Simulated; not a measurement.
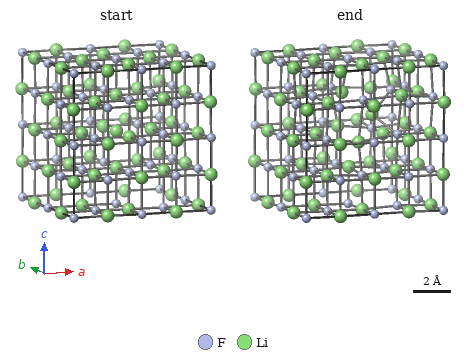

The structure of a defect cell of composition F31Li33 (cell charge −1) before (left) and after (right) a relaxation, at one scale.

A ball-and-stick model of the cell of the calculation (origin shifted), seen slightly off an axis.

The atoms of the start lie slightly off their symmetric places, so part of the fall in energy undoes that.

The calculation used DFT, PBEsol, PAW, plane waves. Settings: plane-wave cutoff 420 eV; k-point mesh 1 × 1 × 1; mesh shifted by (0.25, 0.25, 0.25); collinear spin; atoms relaxed in a fixed cell; force threshold 0.03 eV/Å; at most 80 steps.

Q: What changed between the two?

A: The energy falls by 3.513 eV per cell of the calculation in 16 geometry steps. Largest force component: 1.4 eV/Å at the start, 0.007 eV/Å at the end. The largest move is that of a Li atom, 1.64 Å along [1 −1 1]. By element the largest moves are Li 1.64 Å, F 0.55 Å. The cell doesn't change. Near-neighbour distances that change, for instance: Li–Li 3.456 → 2.191 Å, Li–Li 2.030 → 3.252 Å, Li–Li 2.031 → 3.090 Å, F–Li 2.821 → 1.802 Å. New bonds form, among them: F–Li (2.81 → 1.87 Å), F–Li (2.82 → 1.80 Å), F–Li (2.83 → 1.87 Å). Bonds break, among them: F–Li (2.00 → 2.68 Å), F–Li (2.02 → 2.68 Å). Bond angles that change, for instance: Li–F–Li 179.6° → 160.9°, Li–F–Li 177.4° → 160.9°, F–Li–F 88.3° → 104.1°. The run may lie on a higher electronic state than the lowest, so the end point isn't shown to be the ground-state structure.

Limits of the set-up: the periodic images lie only 8.0 Å apart, so the values are limited by the cell's size; the cell is charged, on a uniform background, and energies carry no finite-size correction.

The run behind this (64 atoms in its input, 3 SCF iterations) took 12 s of wall time on one NVIDIA GB200 GPU, with 8 threads of Arm Neoverse V2. The command was `dft run in.yaml --threads 8 --pin off --max-ram 118750MiB --runs-dir r --events-out ev --progress --plain --backend cuda --devices 0, --max-vram 170GiB`. The host was shared, and the program was a development build.
